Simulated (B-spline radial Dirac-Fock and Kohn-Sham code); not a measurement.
The californium atom, O1 (5s) edge at 416.0 eV. Method: first Born approximation, a Dirac–Hartree–Slater potential with a Latter tail, continuum alone (no white lines) (computed with a radial B-spline solver).

A figure with this caption is to be made: «The generalised oscillator strength of one subshell against momentum transfer, at the energies in the key.» What will it show?

At 200 eV above the edge the optical limit (small q) is 0.282 keV⁻¹; the strength rises to 2.95 keV⁻¹ at q ≈ 5.8 bohr⁻¹ (the Bethe ridge) and has dropped to half near q ≈ 8.3 bohr⁻¹. At 6 eV above the edge the optical limit is 0.420 keV⁻¹.

Here it is:

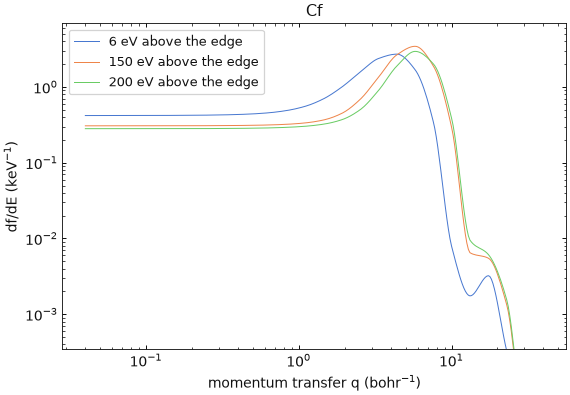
